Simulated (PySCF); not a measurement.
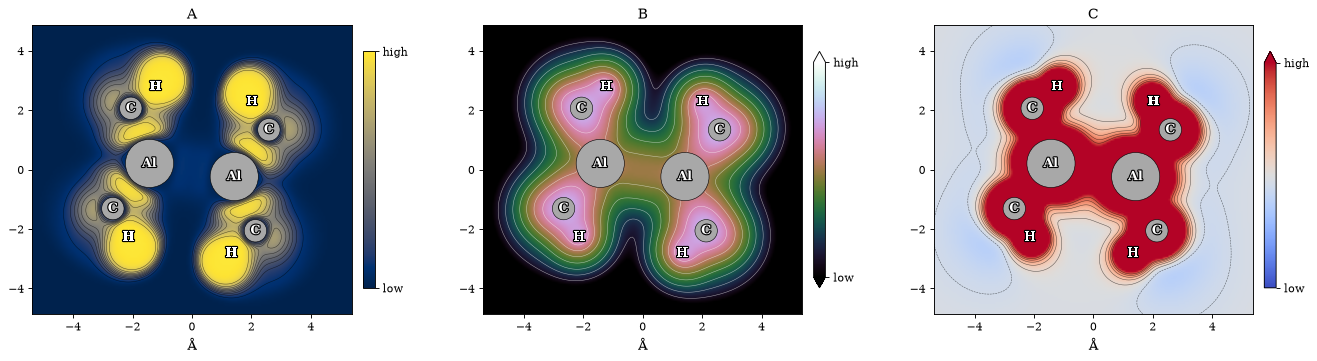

C4H14Al2O2 ((Me2Al-mu-OH)2): 3 fields on the plane of atoms C6, Al5 and C7, with unlabelled colour scales. Grey discs cover the atomic cores.

Geometry: PBE0-D3(BJ)/def2-SVP.

All numbers below come from PySCF 2.14.0, PBE0/pcSseg-1 Al:pcSseg-2, SCF density, gas phase, non-relativistic.

| atom | x (Å) | y (Å) | z (Å) |
| --- | --- | --- | --- |
| Al | -0.4455 | 1.2692 | 0.5235 |
| C | -2.0009 | 2.0917 | -0.3390 |
| C | 0.4797 | 2.1155 | 2.0271 |
| O | -0.7001 | -0.5665 | 0.7949 |
| Al | 0.4583 | -1.2738 | -0.4946 |
| C | 2.0126 | -2.1576 | 0.3038 |
| C | -0.5310 | -2.0587 | -1.9932 |
| O | 0.7518 | 0.5602 | -0.7306 |
| H | -2.8168 | 2.2878 | 0.3781 |
| H | -2.4131 | 1.4537 | -1.1385 |
| H | -1.7521 | 3.0661 | -0.7942 |
| H | 1.3274 | 1.5107 | 2.3895 |
| H | -0.1976 | 2.2763 | 2.8840 |
| H | 0.8774 | 3.1105 | 1.7615 |
| H | -1.3527 | -1.0136 | 1.3352 |
| H | 1.7689 | -3.1682 | 0.6746 |
| H | 2.4219 | -1.5870 | 1.1540 |
| H | 2.8304 | -2.2862 | -0.4266 |
| H | 0.1354 | -2.3347 | -2.8287 |
| H | -1.2939 | -1.3710 | -2.3947 |
| H | -1.0540 | -2.9859 | -1.6999 |
| H | 1.3299 | 1.0166 | -1.3431 |

**Match the panels to the quantities (electron density, electron localisation function and electrostatic potential).**

Panel A: electron localisation function. Panel B: electron density. Panel C: electrostatic potential (strongly positive close to the atoms, with negative regions outside electron-rich atoms). From the grid: C–Al (1.96 Å): ρ is about 0.75 e/Å³ halfway; the ELF peaks at about 0.95 between the atoms, as expected for a polar covalent bond. C–H (1.10 Å): the density is about 1.9 e/Å³ at the midpoint; the ELF climbs to about 1 towards the hydrogen, as it does in any bond to H (a covalent bond by its length).

Timing: the PBE0/pcSseg-1 Al:pcSseg-2 NMR shielding run behind this (22 atoms in its input) took 38 s of wall time on 2 threads of Intel Xeon at 2.6 GHz, with a peak memory of 2.1 GiB. The host was shared with other jobs, which can slow a run.
